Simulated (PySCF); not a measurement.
C2HF2: geometry relaxation

C2HF2, multiplicity 2, computed with PBE/6-31G*, UKS (PySCF 2.14.0).

The geometry comes from this level: PBE0-D4/def2-TZVP symmetrised.

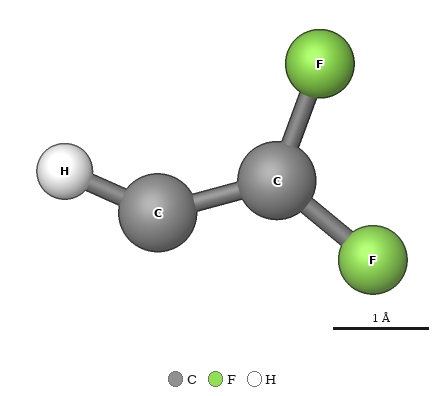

*The structure as given in the input (ball-and-stick view, seen on its broad side).*

Bond lengths as drawn: C–C 1.30 Å, C–F 1.31 to 1.32 Å and C–H 1.07 Å.

Input (job.py)
```python
# [CH]=C(F)F
import numpy
from pyscf import gto, dft, symm
from pyscf.hessian import thermo
from pyscf.geomopt.geometric_solver import kernel as optimise

mol = gto.M(
    atom='''
C     -0.396793     2.746798    -0.285437
C     -0.034344     0.330216    -0.021821
F      1.628993    -0.700818     1.504889
F     -1.274382    -1.459543    -1.240505
H     -1.546503     4.054111    -1.321952
''',
    basis='6-31g*',
    max_memory=1860,
    charge=0,
    spin=1,
    unit='bohr',
    verbose=3,
)

mf = dft.UKS(mol)
mf.xc = 'pbe'
mf.grids.level = 4
mf.conv_tol = 1e-10
converged, mol_eq = optimise(mf, maxsteps=80)
print('converged:', converged)
print(mol_eq.tostring())

mf.reset(mol_eq)
mol = mol_eq
mf.kernel()
e_tot = mf.e_tot
print('E = %.10f Eh' % e_tot)
hess = mf.Hessian().kernel()
modes = thermo.harmonic_analysis(mol, hess)
print('frequencies (1/cm)', numpy.round(modes['freq_wavenumber'], 1))
symm.geom.TOLERANCE = 1e-3  # for the symmetry number
th = thermo.thermo(mf, modes['freq_au'], 298.15, 101325)
thermo.dump_thermo(mol, th)
```

Hardware: 1 thread of Arm Neoverse V1, 24 GiB of memory available, shared host.

Launched with:
```bash
OMP_NUM_THREADS=1 python job.py
```

What the program printed
```
#|     Arguments passed to driver run_optimizer():      |#
customengine              <pyscf.geomopt.geometric_solver.PySCFEngine object>
maxiter                   80
----------------------------------------------------------
Custom engine selected.
Bonds will be generated from interatomic distances less than 1.20 times sum of covalent radii
15 internal coordinates being used (instead of 15 Cartesians)
Internal coordinate system (atoms numbered from 1):
Distance 1-2
Distance 1-5
Distance 2-3
Distance 2-4
Angle 2-1-5
Angle 1-2-4
Angle 3-2-4
Out-of-Plane 2-1-3-4
Dihedral 5-1-2-3
Dihedral 5-1-2-4
Translation-X 1-5
Translation-Y 1-5
Translation-Z 1-5
Rotation-A 1-5
Rotation-B 1-5
Rotation-C 1-5
<class 'geometric.internal.Distance'> : 4
<class 'geometric.internal.Angle'> : 3
<class 'geometric.internal.OutOfPlane'> : 1
<class 'geometric.internal.Dihedral'> : 2
<class 'geometric.internal.TranslationX'> : 1
<class 'geometric.internal.TranslationY'> : 1
<class 'geometric.internal.TranslationZ'> : 1
<class 'geometric.internal.RotationA'> : 1
<class 'geometric.internal.RotationB'> : 1
<class 'geometric.internal.RotationC'> : 1
> ===== Optimization Info: ====
> Job type: Energy minimization
> Maximum number of optimization cycles: 80
> Initial / maximum trust radius (Angstrom): 0.100 / 0.300
> Convergence Criteria:
> Will converge when all 5 criteria are reached:
>  |Delta-E| < 1.00e-06
>  RMS-Grad  < 3.00e-04
>  Max-Grad  < 4.50e-04
>  RMS-Disp  < 1.20e-03
>  Max-Disp  < 1.80e-03
> === End Optimization Info ===

Geometry optimization cycle 1
Cartesian coordinates (Angstrom)
 Atom        New coordinates             dX        dY        dZ
   C  -0.209974   1.453543  -0.151047    0.000000  0.000000  0.000000
   C  -0.018174   0.174743  -0.011547    0.000000  0.000000  0.000000
   F   0.862026  -0.370857   0.796353    0.000000  0.000000  0.000000
   F  -0.674374  -0.772357  -0.656447    0.000000  0.000000  0.000000
   H  -0.818374   2.145343  -0.699547    0.000000  0.000000  0.000000

WARN: HOMO -0.243157745750221 >= LUMO -0.243157745750222

converged SCF energy = -276.076686921284  <S^2> = 0.75720698  2S+1 = 2.007194
--------------- UKS_Scanner gradients ---------------
         x                y                z
0 C    -0.0004169955    -0.0181500378    -0.0009605410
1 C     0.0001935099     0.0005545960     0.0001942123
2 F    -0.0150364532     0.0077465272    -0.0138709253
3 F     0.0113921388     0.0146827910     0.0111483436
4 H     0.0038796431    -0.0048563022     0.0034840908
----------------------------------------------
cycle 1: E = -276.076686921  dE = -276.077  norm(grad) = 0.0364669
Step    0 : Gradient = 1.631e-02/2.187e-02 (rms/max) Energy = -276.0766869213
Hessian Eigenvalues: 2.30000e-02 3.15311e-02 5.00000e-02 ... 6.18285e-01 6.35938e-01 6.70250e-01

Geometry optimization cycle 2
Cartesian coordinates (Angstrom)
 Atom        New coordinates             dX        dY        dZ
   C  -0.210881   1.463290  -0.151537   -0.000907  0.009747 -0.000491
   C  -0.019604   0.165533  -0.012974   -0.001430 -0.009209 -0.001427
   F   0.877740  -0.371145   0.811605    0.015714 -0.000288  0.015252
   F  -0.685580  -0.794044  -0.667521   -0.011206 -0.021687 -0.011074
   H  -0.821172   2.167968  -0.701552   -0.002798  0.022625 -0.002005
converged SCF energy = -276.077931856049  <S^2> = 0.75795129  2S+1 = 2.0079356
--------------- UKS_Scanner gradients ---------------
         x                y                z
0 C     0.0000048048     0.0021001674     0.0000723682
1 C     0.0008849768    -0.0074344423     0.0005851224
2 F    -0.0014763732     0.0028075451    -0.0013063236
3 F     0.0005422916     0.0022000675     0.0005863411
4 H     0.0000497416     0.0003122957     0.0000586903
----------------------------------------------
cycle 2: E = -276.077931856  dE = -0.00124493  norm(grad) = 0.00884096
Step    1 : Displace = 1.953e-02/2.694e-02 (rms/max) Trust = 1.000e-01 (=) Grad = 3.954e-03/7.510e-03 (rms/max) E (change) = -276.0779318560 (-1.245e-03) Quality = 0.989
Hessian Eigenvalues: 2.30000e-02 3.15311e-02 4.99991e-02 ... 5.55233e-01 6.26909e-01 7.25485e-01

Geometry optimization cycle 3
Cartesian coordinates (Angstrom)
 Atom        New coordinates             dX        dY        dZ
   C  -0.212057   1.468545  -0.152424   -0.001176  0.005256 -0.000887
   C  -0.014814   0.173263  -0.008038    0.004790  0.007730  0.004936
   F   0.877634  -0.387465   0.811323   -0.000106 -0.016320 -0.000282
   F  -0.683097  -0.786994  -0.664945    0.002483  0.007050  0.002576
   H  -0.827486   2.165080  -0.707679   -0.006313 -0.002888 -0.006127
converged SCF energy = -276.077946229097  <S^2> = 0.75789308  2S+1 = 2.0078776
--------------- UKS_Scanner gradients ---------------
         x                y                z
0 C    -0.0013540287     0.0017267527    -0.0012175478
1 C     0.0006614631    -0.0010069880     0.0005940365
2 F    -0.0001064163    -0.0019354960    -0.0001836780
3 F     0.0009730940     0.0007410366     0.0009395506
4 H    -0.0001625407     0.0004528951    -0.0001376681
----------------------------------------------
cycle 3: E = -276.077946229  dE = -1.4373e-05  norm(grad) = 0.00381083
Step    2 : Displace = 1.050e-02/1.623e-02 (rms/max) Trust = 1.414e-01 (+) Grad = 1.704e-03/2.509e-03 (rms/max) E (change) = -276.0779462291 (-1.437e-05) Quality = 0.222
Hessian Eigenvalues: 2.30000e-02 3.15313e-02 4.99842e-02 ... 5.59778e-01 6.72573e-01 7.22867e-01

Geometry optimization cycle 4
Cartesian coordinates (Angstrom)
 Atom        New coordinates             dX        dY        dZ
   C  -0.210241   1.466384  -0.150757    0.001816 -0.002161  0.001667
   C  -0.017949   0.171607  -0.010922   -0.003136 -0.001656 -0.002884
   F   0.877580  -0.378886   0.811919   -0.000054  0.008580  0.000596
   F  -0.685581  -0.790625  -0.667304   -0.002484 -0.003630 -0.002359
   H  -0.824022   2.164732  -0.704504    0.003463 -0.000348  0.003174
converged SCF energy = -276.077980145401  <S^2> = 0.75785501  2S+1 = 2.0078396
--------------- UKS_Scanner gradients ---------------
         x                y                z
0 C    -0.0000530180    -0.0000628153    -0.0000519643
1 C    -0.0000122423     0.0000595884    -0.0000169149
2 F     0.0000664701    -0.0000305446     0.0000460946
3 F    -0.0000128274     0.0000166321    -0.0000042022
4 H     0.0000217308    -0.0000004855     0.0000230694
----------------------------------------------
cycle 4: E = -276.077980145  dE = -3.39163e-05  norm(grad) = 0.00014961
Step    3 : Displace = 5.521e-03/8.565e-03 (rms/max) Trust = 5.249e-03 (-) Grad = 6.691e-05/9.725e-05 (rms/max) E (change) = -276.0779801454 (-3.392e-05) Quality = 1.012
Hessian Eigenvalues: 2.29999e-02 3.15314e-02 4.99591e-02 ... 5.65468e-01 6.69988e-01 7.22062e-01

Geometry optimization cycle 5
Cartesian coordinates (Angstrom)
 Atom        New coordinates             dX        dY        dZ
   C  -0.210115   1.466658  -0.150568    0.000126  0.000274  0.000190
   C  -0.018156   0.171774  -0.010902   -0.000206  0.000167  0.000020
   F   0.877152  -0.378882   0.811956   -0.000428  0.000004  0.000038
   F  -0.685776  -0.790387  -0.667395   -0.000195  0.000238 -0.000090
   H  -0.823855   2.164984  -0.704454    0.000167  0.000252  0.000051
converged SCF energy = -276.077980179229  <S^2> = 0.7578562  2S+1 = 2.0078408
--------------- UKS_Scanner gradients ---------------
         x                y                z
0 C    -0.0000170144    -0.0000288565    -0.0000185663
1 C    -0.0000028246     0.0000196043    -0.0000050135
2 F     0.0000211446    -0.0000052741     0.0000029700
3 F     0.0000017325    -0.0000070912     0.0000072407
4 H     0.0000071924     0.0000039072     0.0000094425
----------------------------------------------
cycle 5: E = -276.077980179  dE = -3.38281e-08  norm(grad) = 5.12829e-05
```

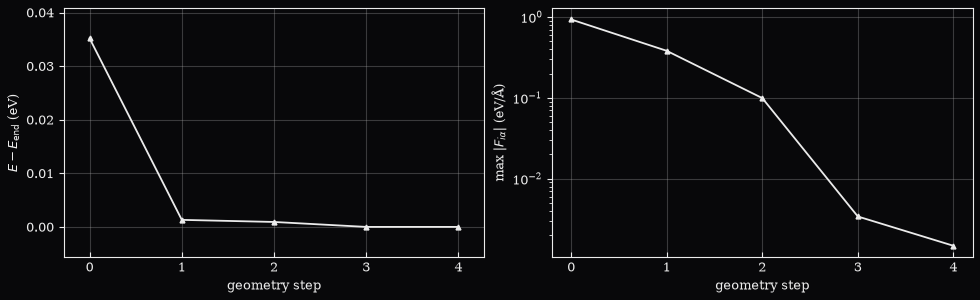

*Progress of the relaxation, step by step (steps are counted from 0).*

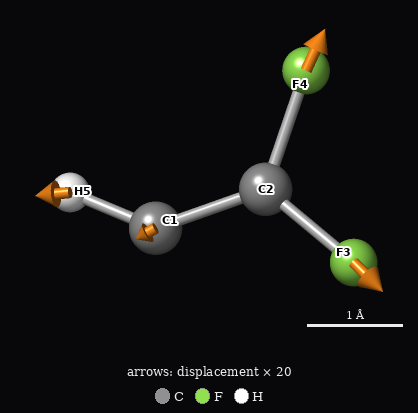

*The starting structure with the displacements as orange arrows, magnified 20 times (ball-and-stick view, seen at a tilt). The two geometries are laid on each other by the best rigid fit.*

The atom that moves furthest after the best rigid fit is F4 (0.024 Å). Largest moves by element: F 0.024 Å, H 0.020 Å, C 0.012 Å. Among the contacts that change: C2–F4 1.320 → 1.343 Å, C2–F3 1.313 → 1.335 Å, C1–C2 1.301 → 1.316 Å, C1–H5 1.072 → 1.082 Å. The energy falls by 0.035 eV in 4 geometry steps. The largest force component goes from 0.93 to 0.0015 eV/Å. (Atoms are counted from 1 in the order of the input.)

```
Step    4 : Displace = 9.761e-05/1.574e-04 (rms/max) Trust = 7.423e-03 (+) Grad = 2.293e-05/3.830e-05 (rms/max) E (change) = -276.0779801792 (-3.383e-08) Quality = 0.970
Hessian Eigenvalues: 2.29999e-02 3.15314e-02 4.99591e-02 ... 5.65468e-01 6.69988e-01 7.22062e-01
Converged! =D

converged: True
C          -0.21011505        1.46665751       -0.15056775
C          -0.01815566        0.17177405       -0.01090223
F           0.87715243       -0.37888152        0.81195604
F          -0.68577600       -0.79038708       -0.66739451
H          -0.82385516        2.16498428       -0.70445350

WARN: HOMO -0.241778686926432 >= LUMO -0.241778686926428

converged SCF energy = -276.077980179193  <S^2> = 0.75785623  2S+1 = 2.0078409
E = -276.0779801792 Eh
frequencies (1/cm) [ 401.1  457.   522.8  601.2  720.6  943.4 1222.8 1732.9 3304.1]
temperature 298.1500 [K]
pressure 101325.00 [Pa]
Rotational constants [GHz] 11.28940 10.69015 5.49080
Symmetry number 1
Zero-point energy (ZPE) 0.02257 [Eh]   59250.453 [J/mol]
                           tot       elec      trans        rot        vib
Entropy [J/mol/K]       278.843      5.763    160.423     99.156     13.501
Cv [J/mol/K]             52.134      0.000     12.472     12.472     27.191
Cp [J/mol/K]             60.448      0.000     20.786     12.472     27.191
Internal energy [J/mol]                      3718.434   3718.434  62140.870
Internal energy [Eh]   -276.05148  -276.07798
Enthalpy [J/mol]                             6197.391   3718.434  62140.870
Enthalpy [Eh]          -276.05054
Gibbs free energy [J/mol]                  -41632.732 -25844.845  58115.604
Gibbs free energy [Eh] -276.08220
```

Trajectory as extended XYZ (Å, eV, eV/Å), 5 frames, from step=0 to step=4
```
5
Properties=species:S:1:pos:R:3:forces:R:3 step=0 energy=-7512.42936
C    -0.2100    1.4535   -0.1510    0.0214   0.9333   0.0494
C    -0.0182    0.1747   -0.0115   -0.0100  -0.0285  -0.0100
F     0.8620   -0.3709    0.7964    0.7732  -0.3983   0.7133
F    -0.6744   -0.7724   -0.6564   -0.5858  -0.7550  -0.5733
H    -0.8184    2.1453   -0.6995   -0.1995   0.2497  -0.1792
5
Properties=species:S:1:pos:R:3:forces:R:3 step=1 energy=-7512.46324
C    -0.2109    1.4633   -0.1515   -0.0002  -0.1080  -0.0037
C    -0.0196    0.1655   -0.0130   -0.0455   0.3823  -0.0301
F     0.8777   -0.3711    0.8116    0.0759  -0.1444   0.0672
F    -0.6856   -0.7940   -0.6675   -0.0279  -0.1131  -0.0302
H    -0.8212    2.1680   -0.7016   -0.0026  -0.0161  -0.0030
5
Properties=species:S:1:pos:R:3:forces:R:3 step=2 energy=-7512.46363
C    -0.2121    1.4685   -0.1524    0.0696  -0.0888   0.0626
C    -0.0148    0.1733   -0.0080   -0.0340   0.0518  -0.0305
F     0.8776   -0.3875    0.8113    0.0055   0.0995   0.0094
F    -0.6831   -0.7870   -0.6649   -0.0500  -0.0381  -0.0483
H    -0.8275    2.1651   -0.7077    0.0084  -0.0233   0.0071
5
Properties=species:S:1:pos:R:3:forces:R:3 step=3 energy=-7512.46455
C    -0.2102    1.4664   -0.1508    0.0027   0.0032   0.0027
C    -0.0179    0.1716   -0.0109    0.0006  -0.0031   0.0009
F     0.8776   -0.3789    0.8119   -0.0034   0.0016  -0.0024
F    -0.6856   -0.7906   -0.6673    0.0007  -0.0009   0.0002
H    -0.8240    2.1647   -0.7045   -0.0011   0.0000  -0.0012
5
Properties=species:S:1:pos:R:3:forces:R:3 step=4 energy=-7512.46455
C    -0.2101    1.4667   -0.1506    0.0009   0.0015   0.0010
C    -0.0182    0.1718   -0.0109    0.0001  -0.0010   0.0003
F     0.8772   -0.3789    0.8120   -0.0011   0.0003  -0.0002
F    -0.6858   -0.7904   -0.6674   -0.0001   0.0004  -0.0004
H    -0.8239    2.1650   -0.7045   -0.0004  -0.0002  -0.0005
```

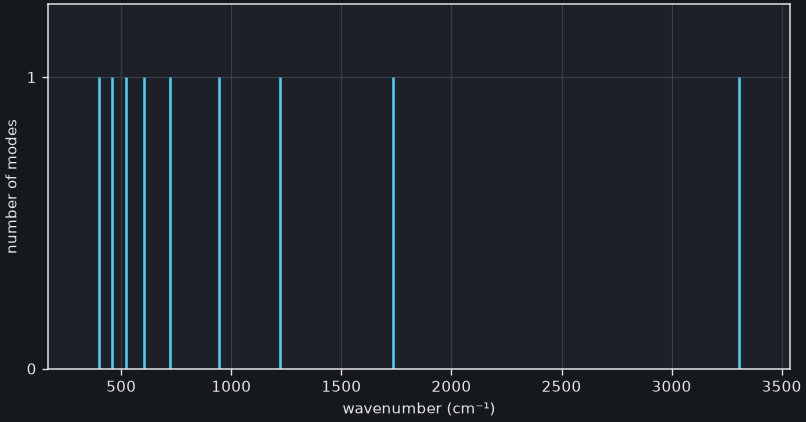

*Harmonic vibrational wavenumbers from the force constants; neighbouring modes closer than 13 cm⁻¹ are counted in one stick.*

9 modes from 401 to 3304 cm⁻¹, none imaginary.

Summary

```tsv
quantity	value
outcome	converged
total energy	−276.077980 hartree
basis functions	58
⟨S²⟩	0.758
zero-point energy	0.022567 hartree
dipole moment	1.00 D
wavenumbers, lowest and highest	401 and 3304 cm⁻¹
wall time	2.6 min
peak memory	1 GiB
```
